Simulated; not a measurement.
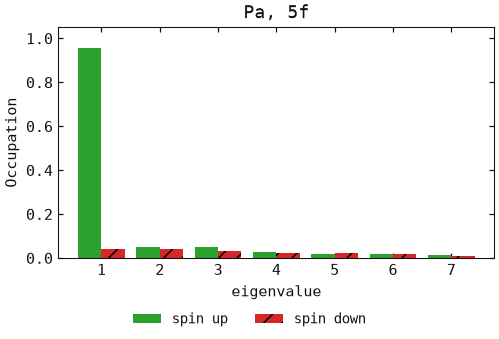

Eigenvalues of the local occupation matrix of the f shell (Löwdin-orthogonalised atomic projectors).

The material is PaGe, space group Fm-3m, 2 atoms in the cell, ThGe type.

DFT PBE+U, scalar-relativistic, plane waves, PAW, Ueff = 3 eV on Pa f, spin-polarised, 4×4×4 k mesh, 420 eV cutoff, Gaussian smearing of 0.05 eV.

### What configuration do these occupations show?

Counting eigenvalues over 0.6 as filled, Pa has 1 filled f state (f¹), 1 up and 0 down; the eigenvalues sum to 1.3. The small eigenvalues come from mixing with neighbours' orbitals.

The structure was built from a prototype or by substitution, so it need not be a known phase. The k mesh is coarse for this system. Spin-orbit coupling is left out, which matters for Pa. Open shells can settle in several states, and this one need not be the lowest.

Cost: the PBE+U single point behind this (2 atoms in its input) took 27 s of wall time on 2 threads (processor not recorded). The program was a development build.
